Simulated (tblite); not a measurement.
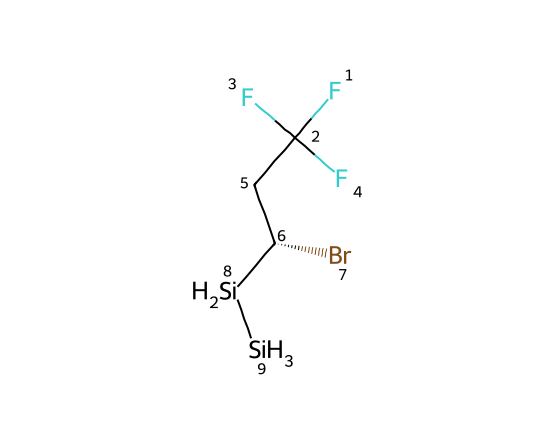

A structural formula, with wedges where it has stereocentres; small numbers name the atoms. The configuration is that of a computed structure (GFN2-xTB).

What are the Cahn–Ingold–Prelog descriptors?

C6: S.

Give a SMILES with the stereochemistry.

FC(F)(F)C[C@H](Br)[SiH2][SiH3]

Timing: the GFN2-xTB harmonic vibrations run behind this (17 atoms in its input) took 1.6 s of wall time on one thread of Arm Neoverse N1, with a peak memory of 0.18 GiB. The host was shared with other jobs, which can slow a run.
